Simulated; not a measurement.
U²⁹⁺ (Z = 92, 63 electrons); electrons: [Kr] 4d10 4f14 5s2 7p1 (high spin). Theory: scalar-relativistic Kohn-Sham, r2SCAN, spin-polarised, spherical densities, finite nucleus (computed with the in-house radial solver).

```
Z 92
configuration [Kr] 4d10 4f14 5s2 7p1
relativity scalar-relativistic
functional r2scan,r2scan
spin polarised
nucleus finite rms 5.8571 fm
c 137.035999084
```

Wanted: the radial spin density.

The curve integrates to 1 unpaired electron, held by 7p (+1). Its largest value, 1.10 electrons/bohr, lies near r = 1.8 bohr. Regions of the opposite sign are negligible.

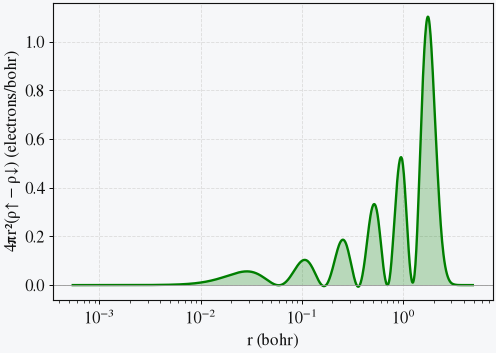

Timing: the run behind this took 0.3 s of wall time on one thread (processor not recorded).
